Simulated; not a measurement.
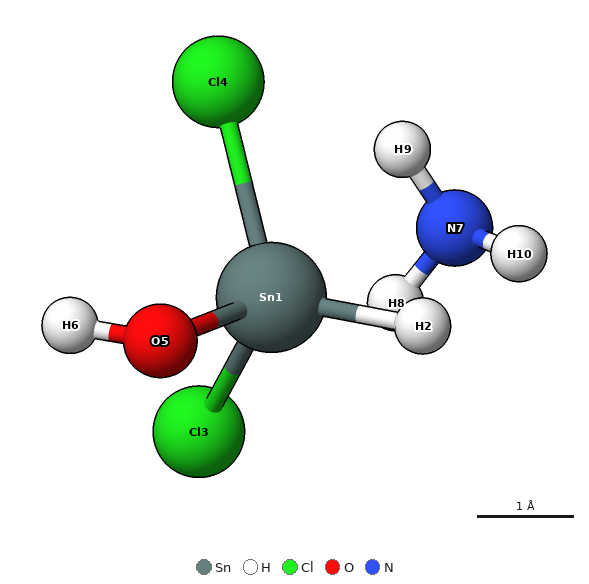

Figure 1. The structure as given in the input (ball-and-stick view, seen at a tilt; atoms are numbered from 1 in the order of the input). Sticks mark near contacts. Bond lengths as drawn: Cl–Sn 2.38 Å, H–N 1.02 Å, H–O 0.98 Å, H–Sn 1.71 Å and O–Sn 1.99 Å.

**SnNH5Cl2O: nudged elastic band (part 1 of 2)**

System: SnNH5Cl2O.
Method: RKS PBE-D4/def2-SVP.

The run did not end well. It belongs to a series of runs on one base structure; here: band between the two ends.

## Input
```yaml
crystal:
  periodic: [false, false, false]
  atoms:
    - { symbol: Sn, position_ang: [-0.090545, -0.210485, 0.34161] }
    - { symbol: H, position_ang: [-0.052688, -0.329676, 2.051086] }
    - { symbol: Cl, position_ang: [1.994785, -0.375366, -0.78973] }
    - { symbol: Cl, position_ang: [-1.314017, 1.600883, -0.59624] }
    - { symbol: O, position_ang: [-1.104153, -1.841254, -0.194453] }
    - { symbol: H, position_ang: [-1.224808, -1.875837, -1.164284] }
    - { symbol: "N", position_ang: [1.509991, 2.388756, 1.26718] }
    - { symbol: H, position_ang: [2.106484, 1.785677, 0.693255] }
    - { symbol: H, position_ang: [0.661553, 2.653991, 0.758561] }
    - { symbol: H, position_ang: [1.285198, 1.948411, 2.161714] }
basis:
  gaussian: { orbitals: def2-SVP }
hamiltonian:
  xc: pbe
  dispersion: d4
neb:
  order_check: false
  images: 7
  f_tol: 0.03
  max_iterations: 60
  final_atoms:
    - { symbol: Sn, position_ang: [0.3988779, 0.54426024, -0.64228066] }
    - { symbol: H, position_ang: [-0.25507615, 0.0510324, 2.79075405] }
    - { symbol: Cl, position_ang: [1.97875249, -0.34088967, -2.16405969] }
    - { symbol: Cl, position_ang: [-1.42102563, 1.31972975, -1.92338721] }
    - { symbol: O, position_ang: [-0.3061266, -0.86357709, 0.58999336] }
    - { symbol: H, position_ang: [-1.09937409, -1.28798845, 0.20418966] }
    - { symbol: "N", position_ang: [1.21476974, 2.020744, 0.50929457] }
    - { symbol: H, position_ang: [2.20142186, 2.15300411, 0.23964953] }
    - { symbol: H, position_ang: [1.20990224, 1.68965669, 1.48719619] }
    - { symbol: H, position_ang: [-0.15032176, 0.45912803, 3.43734918] }
  initial_path:
    images:
      - { positions_ang: [[-0.090545, -0.210485, 0.34161], [-0.052688, -0.329676, 2.051086], [1.994785, -0.375366, -0.78973], [-1.314017, 1.600883, -0.59624], [-1.104153, -1.841254, -0.194453], [-1.224808, -1.875837, -1.164284], [1.509991, 2.388756, 1.26718], [2.106484, 1.785677, 0.693255], [0.661553, 2.653991, 0.758561], [1.285198, 1.948411, 2.161714]] }
      - { positions_ang: [[-0.07037296, -0.15641598, 0.25645955], [-0.00668607, -0.26759208, 2.05941785], [2.04659171, -0.25064895, -0.82954518], [-1.30130626, 1.69083751, -0.60651668], [-1.05806177, -1.78047401, -0.31063412], [-1.24485168, -1.93489375, -0.84314406], [1.44034891, 2.27060435, 1.13938149], [2.11270461, 1.78482235, 0.84487372], [0.71606076, 2.71392025, 0.70533139], [1.13737275, 1.67494031, 2.11307504]] }
      - { positions_ang: [[-0.05020093, -0.10234696, 0.17130909], [0.03931586, -0.20550816, 2.0677497], [2.09839843, -0.1259319, -0.86936036], [-1.28859552, 1.78079201, -0.61679336], [-1.01197055, -1.71969403, -0.42681525], [-1.26489536, -1.9939505, -0.52200411], [1.37070683, 2.1524527, 1.01158298], [2.11892522, 1.78396771, 0.99649244], [0.77056852, 2.7738495, 0.65210177], [0.9895475, 1.40146962, 2.06443608]] }
      - { positions_ang: [[-0.03002889, -0.04827793, 0.08615864], [0.08531778, -0.14342424, 2.07608155], [2.15020514, -0.00121486, -0.90917554], [-1.27588478, 1.87074652, -0.62707004], [-0.96587932, -1.65891404, -0.54299637], [-1.28493904, -2.05300724, -0.20086417], [1.30106474, 2.03430106, 0.88378447], [2.12514583, 1.78311306, 1.14811116], [0.82507628, 2.83377875, 0.59887216], [0.84172226, 1.12799893, 2.01579712]] }
      - { positions_ang: [[-0.00985685, 0.00579109, 0.00100819], [0.13131971, -0.08134032, 2.0844134], [2.20201186, 0.12350219, -0.94899072], [-1.26317404, 1.96070103, -0.63734671], [-0.9197881, -1.59813406, -0.65917749], [-1.30498273, -2.11206399, 0.12027578], [1.23142266, 1.91614941, 0.75598596], [2.13136644, 1.78225841, 1.29972989], [0.87958404, 2.893708, 0.54564255], [0.69389701, 0.85452824, 1.96715816]] }
      - { positions_ang: [[0.09232684, 0.14040838, -0.15981402], [0.03472075, -0.04824714, 2.26099857], [2.14619702, 0.00740423, -1.25275796], [-1.30263694, 1.80045821, -0.95885684], [-0.76637272, -1.41449482, -0.34688478], [-1.25358057, -1.9060451, 0.14125425], [1.22725943, 1.94229806, 0.69431312], [2.14888029, 1.87494484, 1.0347098], [0.96216359, 2.59269517, 0.78103096], [0.48284232, 0.75567819, 2.33470592]] }
      - { positions_ang: [[0.19451053, 0.27502566, -0.32063623], [-0.06187822, -0.01515396, 2.43758373], [2.09038218, -0.10869374, -1.55652521], [-1.34209983, 1.64021539, -1.28036696], [-0.61295735, -1.23085558, -0.03459207], [-1.20217841, -1.70002622, 0.16223272], [1.2230962, 1.96844671, 0.63264027], [2.16639415, 1.96763126, 0.76968971], [1.04474314, 2.29168234, 1.01641937], [0.27178762, 0.65682813, 2.70225367]] }
      - { positions_ang: [[0.29669422, 0.40964295, -0.48145845], [-0.15847718, 0.01793922, 2.61416889], [2.03456734, -0.22479171, -1.86029245], [-1.38156273, 1.47997257, -1.60187708], [-0.45954197, -1.04721633, 0.27770065], [-1.15077625, -1.49400733, 0.18321119], [1.21893297, 1.99459535, 0.57096742], [2.183908, 2.06031769, 0.50466962], [1.12732269, 1.99066952, 1.25180778], [0.06073293, 0.55797808, 3.06980143]] }
      - { positions_ang: [[0.3988779, 0.54426024, -0.64228066], [-0.25507615, 0.0510324, 2.79075405], [1.97875249, -0.34088967, -2.16405969], [-1.42102563, 1.31972975, -1.92338721], [-0.3061266, -0.86357709, 0.58999336], [-1.09937409, -1.28798845, 0.20418966], [1.21476974, 2.020744, 0.50929457], [2.20142186, 2.15300411, 0.23964953], [1.20990224, 1.68965669, 1.48719619], [-0.15032176, 0.45912803, 3.43734918]] }
```

Machine: 4 threads of Arm Neoverse V2, 24 GiB of memory available, shared host.

Run as:
```bash
dft run input.yaml --threads 4 --pin off --max-ram 5120MiB --backend cpu --events-out ev --progress --plain --runs-dir out
```

## Output
```
Engine: dft, aarch64-unknown-linux-gnu
Functional definition: PBE
  parameter kappa = 0.804
  parameter beta = 0.06672455060314922
  exchange = pbe_x(kappa = kappa, mu = beta*pi^2/3)
  correlation = pbe_c(beta = beta)
1286 factors; their error is unknown
mean field evaluation 1: about -34459.5012 eV, gradient 8.2e1 eV
mean field evaluation 2: about -34311.5134 eV, gradient 2.2e2 eV
mean field evaluation 4: about -34471.1447 eV, gradient 2.6e1 eV
mean field evaluation 8: about -34472.6567 eV, gradient 1.7e-1 eV
mean field evaluation 16: about -34472.6094 eV, gradient 2.5e-4 eV
mean field -34472.60943625 eV, -1266.8450304084 hartree, gradient 5.5e-5 eV, S^2 0.000000; 0 other end points of the search recorded, 0 dependent functions left out
the calculation of the forces begins
reference -34472.60947685 eV, -1266.8450319002 hartree; 38, 38 occupied and 77, 77 virtual orbitals, 1286 factors
1286 factors; their error is unknown
mean field evaluation 32: about -34472.2218 eV, gradient 2.3e-2 eV
mean field -34472.22184548 eV, -1266.8307867100 hartree, gradient 3.7e-5 eV, S^2 0.000000; 0 other end points of the search recorded, 0 dependent functions left out
[... from here on the field's lines of each further geometry are left out, up to the last ...]
NEB iter   1: max|band force component| = 2.898e2 eV/Å  barrier→ = 57.1465 eV  barrier← = 56.7515 eV  Δτ_max = 0.2000 Å  (305 SCF iters)
NEB iter   2: max|band force component| = 5.225e1 eV/Å  barrier→ = 10.0420 eV  barrier← = 9.6470 eV  Δτ_max = 0.2000 Å  (240 SCF iters)
NEB iter   3: max|band force component| = 3.854e1 eV/Å  barrier→ = 6.2183 eV  barrier← = 5.8233 eV  Δτ_max = 0.2000 Å  (233 SCF iters)
NEB iter   4: max|band force component| = 1.972e1 eV/Å  barrier→ = 2.3166 eV  barrier← = 1.9215 eV  Δτ_max = 0.2000 Å  (232 SCF iters)
NEB iter   5: max|band force component| = 1.166e1 eV/Å  barrier→ = 1.3573 eV  barrier← = 0.9623 eV  Δτ_max = 0.2000 Å  (223 SCF iters)
NEB iter   6: max|band force component| = 2.855e1 eV/Å  barrier→ = 3.9376 eV  barrier← = 3.5425 eV  Δτ_max = 0.1020 Å  (224 SCF iters)
NEB iter   7: max|band force component| = 1.098e1 eV/Å  barrier→ = 1.1600 eV  barrier← = 0.7650 eV  Δτ_max = 0.1996 Å  (212 SCF iters)
NEB iter   8: max|band force component| = 7.097e0 eV/Å  barrier→ = 1.4418 eV  barrier← = 1.0468 eV  Δτ_max = 0.2000 Å  (225 SCF iters)
NEB iter   9: max|band force component| = 3.776e0 eV/Å  barrier→ = 0.8436 eV  barrier← = 0.4486 eV  Δτ_max = 0.2000 Å  (213 SCF iters)
NEB iter  10: max|band force component| = 2.778e0 eV/Å  barrier→ = 0.7933 eV  barrier← = 0.3983 eV  Δτ_max = 0.1996 Å  (208 SCF iters)
NEB iter  11: max|band force component| = 9.167e-1 eV/Å  barrier→ = 0.7580 eV  barrier← = 0.3630 eV  Δτ_max = 0.1984 Å  (208 SCF iters)
NEB iter  12: max|band force component| = 5.091e-1 eV/Å  barrier→ = 0.6907 eV  barrier← = 0.2957 eV  Δτ_max = 0.2000 Å  (209 SCF iters)
NEB iter  13: max|band force component| = 4.986e-1 eV/Å  barrier→ = 0.6379 eV  barrier← = 0.2429 eV  CI = image 5  Δτ_max = 0.2000 Å  (212 SCF iters)
NEB iter  14: max|band force component| = 5.867e-1 eV/Å  barrier→ = 0.7488 eV  barrier← = 0.3538 eV  CI = image 5  Δτ_max = 0.1012 Å  (201 SCF iters)
NEB iter  15: max|band force component| = 8.863e-1 eV/Å  barrier→ = 0.8023 eV  barrier← = 0.4072 eV  CI = image 5  Δτ_max = 0.1005 Å  (203 SCF iters)
NEB iter  16: max|band force component| = 1.042e0 eV/Å  barrier→ = 0.8459 eV  barrier← = 0.4509 eV  CI = image 5  Δτ_max = 0.1998 Å  (203 SCF iters)
NEB iter  17: max|band force component| = 1.570e0 eV/Å  barrier→ = 0.9888 eV  barrier← = 0.5938 eV  CI = image 5  Δτ_max = 0.2000 Å  (208 SCF iters)
NEB iter  18: max|band force component| = 1.921e0 eV/Å  barrier→ = 1.1842 eV  barrier← = 0.7892 eV  CI = image 5  Δτ_max = 0.2000 Å  (203 SCF iters)
NEB iter  19: max|band force component| = 1.920e0 eV/Å  barrier→ = 1.3515 eV  barrier← = 0.9564 eV  CI = image 5  Δτ_max = 0.2000 Å  (209 SCF iters)
NEB iter  20: max|band force component| = 1.625e0 eV/Å  barrier→ = 1.5028 eV  barrier← = 1.1078 eV  CI = image 5  Δτ_max = 0.2000 Å  (209 SCF iters)
NEB iter  21: max|band force component| = 1.104e0 eV/Å  barrier→ = 1.6718 eV  barrier← = 1.2768 eV  CI = image 5  Δτ_max = 0.2000 Å  (205 SCF iters)
NEB iter  22: max|band force component| = 1.136e0 eV/Å  barrier→ = 1.8216 eV  barrier← = 1.4266 eV  CI = image 5  Δτ_max = 0.1954 Å  (205 SCF iters)
NEB iter  23: max|band force component| = 1.042e0 eV/Å  barrier→ = 1.7781 eV  barrier← = 1.3830 eV  CI = image 5  Δτ_max = 0.2000 Å  (216 SCF iters)
NEB iter  24: max|band force component| = 1.397e0 eV/Å  barrier→ = 1.8056 eV  barrier← = 1.4106 eV  CI = image 5  Δτ_max = 0.0998 Å  (220 SCF iters)
NEB iter  25: max|band force component| = 9.325e-1 eV/Å  barrier→ = 1.7374 eV  barrier← = 1.3424 eV  CI = image 5  Δτ_max = 0.0999 Å  (205 SCF iters)
NEB iter  26: max|band force component| = 7.727e-1 eV/Å  barrier→ = 1.6554 eV  barrier← = 1.2604 eV  CI = image 5  Δτ_max = 0.0999 Å  (204 SCF iters)
NEB iter  27: max|band force component| = 9.486e-1 eV/Å  barrier→ = 1.6407 eV  barrier← = 1.2457 eV  CI = image 5  Δτ_max = 0.1009 Å  (202 SCF iters)
NEB iter  28: max|band force component| = 6.956e-1 eV/Å  barrier→ = 1.5885 eV  barrier← = 1.1935 eV  CI = image 5  Δτ_max = 0.1979 Å  (203 SCF iters)
NEB iter  29: max|band force component| = 5.392e-1 eV/Å  barrier→ = 1.5057 eV  barrier← = 1.1106 eV  CI = image 5  Δτ_max = 0.1957 Å  (210 SCF iters)
NEB iter  30: max|band force component| = 2.491e-1 eV/Å  barrier→ = 1.4595 eV  barrier← = 1.0645 eV  CI = image 5  Δτ_max = 0.1574 Å  (210 SCF iters)
NEB iter  31: max|band force component| = 1.293e-1 eV/Å  barrier→ = 1.4466 eV  barrier← = 1.0516 eV  CI = image 5  Δτ_max = 0.1962 Å  (208 SCF iters)
NEB iter  32: max|band force component| = 1.083e-1 eV/Å  barrier→ = 1.4444 eV  barrier← = 1.0494 eV  CI = image 5  Δτ_max = 0.1996 Å  (215 SCF iters)
NEB iter  33: max|band force component| = 1.689e-1 eV/Å  barrier→ = 1.4430 eV  barrier← = 1.0480 eV  CI = image 5  Δτ_max = 0.1007 Å  (208 SCF iters)
NEB iter  34: max|band force component| = 1.229e-1 eV/Å  barrier→ = 1.4406 eV  barrier← = 1.0456 eV  CI = image 5  Δτ_max = 0.1002 Å  (205 SCF iters)
NEB iter  35: max|band force component| = 8.597e-2 eV/Å  barrier→ = 1.4364 eV  barrier← = 1.0414 eV  CI = image 5  Δτ_max = 0.0791 Å  (203 SCF iters)
NEB iter  36: max|band force component| = 1.025e-1 eV/Å  barrier→ = 1.4303 eV  barrier← = 1.0353 eV  CI = image 5  Δτ_max = 0.0397 Å  (195 SCF iters)
NEB iter  37: max|band force component| = 9.079e-2 eV/Å  barrier→ = 1.4255 eV  barrier← = 1.0305 eV  CI = image 5  Δτ_max = 0.0397 Å  (198 SCF iters)
NEB iter  38: max|band force component| = 8.556e-2 eV/Å  barrier→ = 1.4211 eV  barrier← = 1.0261 eV  CI = image 5  Δτ_max = 0.0395 Å  (198 SCF iters)
NEB iter  39: max|band force component| = 8.047e-2 eV/Å  barrier→ = 1.4168 eV  barrier← = 1.0218 eV  CI = image 5  Δτ_max = 0.0395 Å  (203 SCF iters)
NEB iter  40: max|band force component| = 7.869e-2 eV/Å  barrier→ = 1.4127 eV  barrier← = 1.0177 eV  CI = image 5  Δτ_max = 0.0396 Å  (201 SCF iters)
NEB iter  41: max|band force component| = 8.701e-2 eV/Å  barrier→ = 1.4086 eV  barrier← = 1.0136 eV  CI = image 5  Δτ_max = 0.0395 Å  (202 SCF iters)
NEB iter  42: max|band force component| = 9.252e-2 eV/Å  barrier→ = 1.4048 eV  barrier← = 1.0098 eV  CI = image 5  Δτ_max = 0.0396 Å  (204 SCF iters)
NEB iter  43: max|band force component| = 9.142e-2 eV/Å  barrier→ = 1.4010 eV  barrier← = 1.0060 eV  CI = image 5  Δτ_max = 0.0396 Å  (203 SCF iters)
NEB iter  44: max|band force component| = 8.776e-2 eV/Å  barrier→ = 1.3975 eV  barrier← = 1.0025 eV  CI = image 5  Δτ_max = 0.0396 Å  (203 SCF iters)
NEB iter  45: max|band force component| = 8.153e-2 eV/Å  barrier→ = 1.3939 eV  barrier← = 0.9989 eV  CI = image 5  Δτ_max = 0.0793 Å  (202 SCF iters)
NEB iter  46: max|band force component| = 6.071e-2 eV/Å  barrier→ = 1.3881 eV  barrier← = 0.9930 eV  CI = image 5  Δτ_max = 0.0829 Å  (202 SCF iters)
NEB iter  47: max|band force component| = 1.797e-1 eV/Å  barrier→ = 1.3822 eV  barrier← = 0.9871 eV  CI = image 5  Δτ_max = 0.0407 Å  (201 SCF iters)
NEB iter  48: max|band force component| = 3.442e-1 eV/Å  barrier→ = 1.3799 eV  barrier← = 0.9849 eV  CI = image 5  Δτ_max = 0.0403 Å  (203 SCF iters)
NEB iter  49: max|band force component| = 5.389e-1 eV/Å  barrier→ = 1.3777 eV  barrier← = 0.9827 eV  CI = image 5  Δτ_max = 0.0794 Å  (204 SCF iters)
NEB iter  50: max|band force component| = 9.740e-1 eV/Å  barrier→ = 1.3752 eV  barrier← = 0.9802 eV  CI = image 5  Δτ_max = 0.1585 Å  (201 SCF iters)
NEB iter  51: max|band force component| = 1.398e0 eV/Å  barrier→ = 1.3740 eV  barrier← = 0.9790 eV  CI = image 5  Δτ_max = 0.1526 Å  (214 SCF iters)
NEB iter  52: max|band force component| = 7.398e-1 eV/Å  barrier→ = 1.3737 eV  barrier← = 0.9787 eV  CI = image 5  Δτ_max = 0.0793 Å  (212 SCF iters)
NEB iter  53: max|band force component| = 3.423e-1 eV/Å  barrier→ = 1.3736 eV  barrier← = 0.9786 eV  CI = image 5  Δτ_max = 0.1547 Å  (204 SCF iters)
NEB iter  54: max|band force component| = 6.089e-1 eV/Å  barrier→ = 1.3735 eV  barrier← = 0.9785 eV  CI = image 5  Δτ_max = 0.0790 Å  (195 SCF iters)
NEB iter  55: max|band force component| = 1.005e-1 eV/Å  barrier→ = 1.3735 eV  barrier← = 0.9785 eV  CI = image 5  Δτ_max = 0.1567 Å  (194 SCF iters)
NEB iter  56: max|band force component| = 1.762e-1 eV/Å  barrier→ = 1.3735 eV  barrier← = 0.9785 eV  CI = image 5  Δτ_max = 0.0786 Å  (195 SCF iters)
NEB iter  57: max|band force component| = 1.106e-1 eV/Å  barrier→ = 1.3735 eV  barrier← = 0.9785 eV  CI = image 5  Δτ_max = 0.0787 Å  (190 SCF iters)
NEB iter  58: max|band force component| = 1.066e-1 eV/Å  barrier→ = 1.3735 eV  barrier← = 0.9785 eV  CI = image 5  Δτ_max = 0.0785 Å  (190 SCF iters)
NEB iter  59: max|band force component| = 7.961e-2 eV/Å  barrier→ = 1.3735 eV  barrier← = 0.9785 eV  CI = image 5  Δτ_max = 0.0784 Å  (183 SCF iters)
the calculation of the forces begins
reference -34472.13031992 eV, -1266.8274232080 hartree; 38, 38 occupied and 77, 77 virtual orbitals, 1286 factors
these checks for a lower state are left out or cut short: starts, cluster_reference, orbital_swaps, neighbouring_geometries, increment
1286 factors; their error is unknown
mean field -34472.22465661 eV, -1266.8308900172 hartree, gradient 7.6e-6 eV, S^2 0.000000; 0 other end points of the search recorded, 0 dependent functions left out
the calculation of the forces begins
reference -34472.22469746 eV, -1266.8308915187 hartree; 38, 38 occupied and 77, 77 virtual orbitals, 1286 factors
NEB iter  60: max|band force component| = 7.863e-2 eV/Å  barrier→ = 1.3735 eV  barrier← = 0.9785 eV  CI = image 5  Δτ_max = 0.0779 Å  (183 SCF iters)
```

Timing: the PBE-D4/def2-SVP path search behind this (10 atoms in its input) lasted 9.2 min of wall time on 4 threads of Arm Neoverse V2. The machine was shared, so the time is rough. The program was a development build.
